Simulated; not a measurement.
# States across TiAl/AlN/TiAl

The density of states of TiAl/AlN/TiAl, layer by layer along the current (PBE). Dotted lines bound the barrier, the dashed one is the Fermi level; the scale's end colour stands for higher values too. The parts are TiAl L1_0 (001) sqrt2 x sqrt2, AlN rock salt (001) sqrt2 x sqrt2 and TiAl L1_0 (001) sqrt2 x sqrt2. To fit on one net, parts of the stack are strained in the plane by up to 2.0 %. The stack stands between vacuum, so its outermost layers are free surfaces.

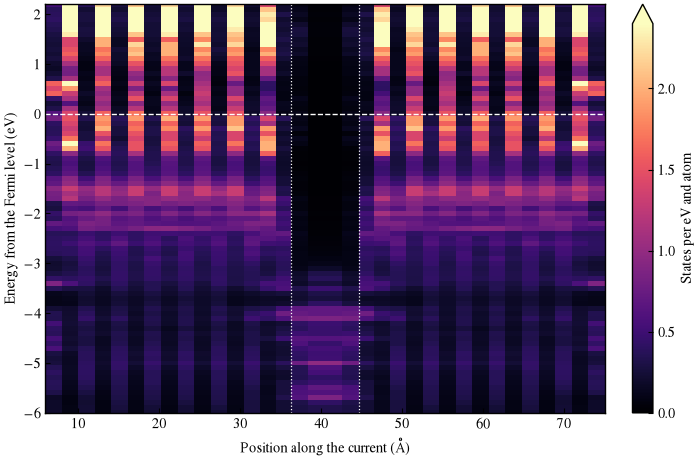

Within 0.15 eV of the Fermi level the layers inside both electrodes have 1.0 to 1.6 (Ti) and 0.19 to 0.27 (Al) states per eV and atom; the barrier's first layer has 0.092 (Al/N), its last one 0.092 (Al/N), and those between them about 0.0063. States of a metal reach a little way into an insulator beside it; here few of them are left in the middle. Only some of the empty bands were computed, so the map stops below the last of them and may lack states near its top.

The run (SCF, transmission and DOS, PBE, Ti7Al10N2, 76 atoms, k-mesh 8×8×1, cutoff 420 eV) took 14 s on 1 × NVIDIA GB200 with 8 threads of Arm Neoverse V2, shared host.
